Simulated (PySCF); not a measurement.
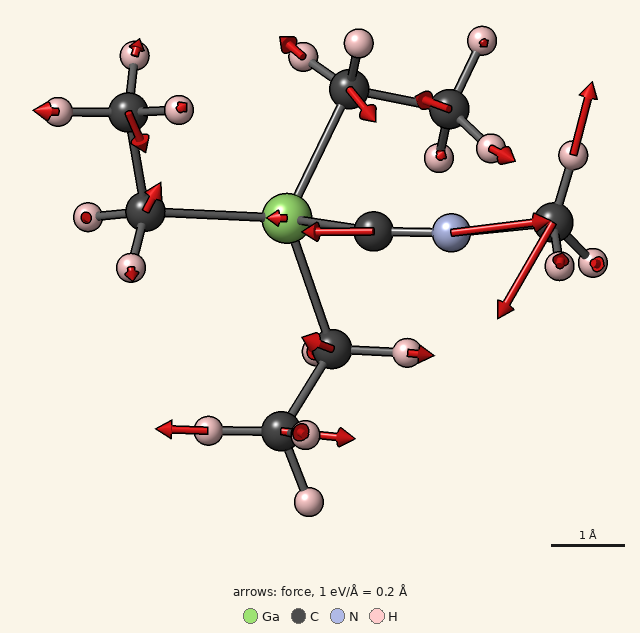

Starting geometry of C8H18GaN with the computed forces as red arrows. The picture is a ball-and-stick view, seen at a tilt.

The start comes from GFN2-xTB. Its atoms were then displaced at random by about 0.03 Å.

Level of theory: PBE0-D3(BJ)/def2-SVP geometry optimisation, gas phase in PySCF 2.14.0, density-fitted response routines. 

Q: What follows when this structure is relaxed?

A: It isn't relaxed: the largest force vector, on a C atom, is 7.93 eV/Å. The final displacements have little in common with the starting forces (cosine between the two patterns 0.04). Over 13 geometry steps the energy falls by 41.8 kcal/mol. An H atom moves most after the best rigid fit: 1.25 Å. By element the largest moves are H 1.25 Å, C 1.01 Å, N 0.20 Å, Ga 0.14 Å. Some distances before and after: C–Ga 2.129 → 2.005 Å, C–H 0.984 → 1.099 Å, C–H 1.012 → 1.102 Å, C–C 1.610 → 1.525 Å. Bond angles that change, for instance: Ga–C–N 139.8° → 179.1°, H–C–H 115.5° → 106.3°, H–C–H 115.4° → 106.6°. Cost: 3.2 min on 2 threads of AMD EPYC 9R45 96-Core Processor, on a shared host.
